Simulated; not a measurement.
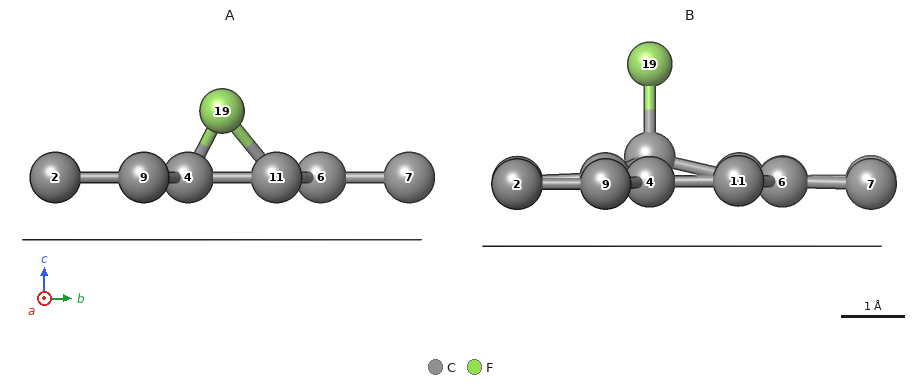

Two geometries of a slab of composition C18F, drawn at one scale. One is the start of a relaxation, the other its converged end. Style: ball-and-stick. Shown: the cell of the calculation, outlined in the plane, without the vacuum (origin shifted), along the a axis.

Theory: DFT LDA, scalar-relativistic, plane waves, PAW. Set-up: plane-wave cutoff 420 eV; k-point mesh 2 × 2 × 1; occupations fermi dirac; smearing width 0.05 eV; collinear spin; atoms relaxed in a fixed cell; force threshold 0.03 eV/Å; at most 60 steps.

Which one is relaxed?

Answer. Structure B is the relaxed one. It is F on graphene monolayer, set down by a guess. The run was meant to prepare an end point of a later path (adatom hop) calculation, from a guessed geometry; whether the relaxed structure still is that end point isn't judged here. The F atom moves most relative to the structure's centre: 1.09 Å at 46° to the normal (+c side). By element the largest moves are F 1.09 Å, C 0.32 Å. The lattice vectors keep their values. Some distances before and after: C–F 1.514 → 2.330 Å, C–F 1.764 → 2.330 Å, C–F 1.351 → 1.501 Å, C–C 1.424 → 1.477 Å. Bond angles that change, for instance: C–C–F 66.1° → 103.0°, C–C–F 78.9° → 103.0°, C–C–F 126.7° → 103.0°. After 9 accepted moves (10 points after the start) the energy has fallen by 6.243 eV per cell of the calculation. Largest force component: 17 eV/Å at the start, 0.003 eV/Å at the end. The line search rejected the trial step at point 8 of the run, counted from 0. The program noted that the starting moments weren't kept. Cost: 74 s on 2 threads of Intel(R) Xeon(R) Platinum 8488C (Sapphire Rapids), with other jobs on the host, peak memory 0.86 GiB.

Limits of the set-up: the k-point mesh may be coarse for a cell with partly filled bands; the periodic images lie only 7.4 Å apart, so the values are limited by the cell's size.
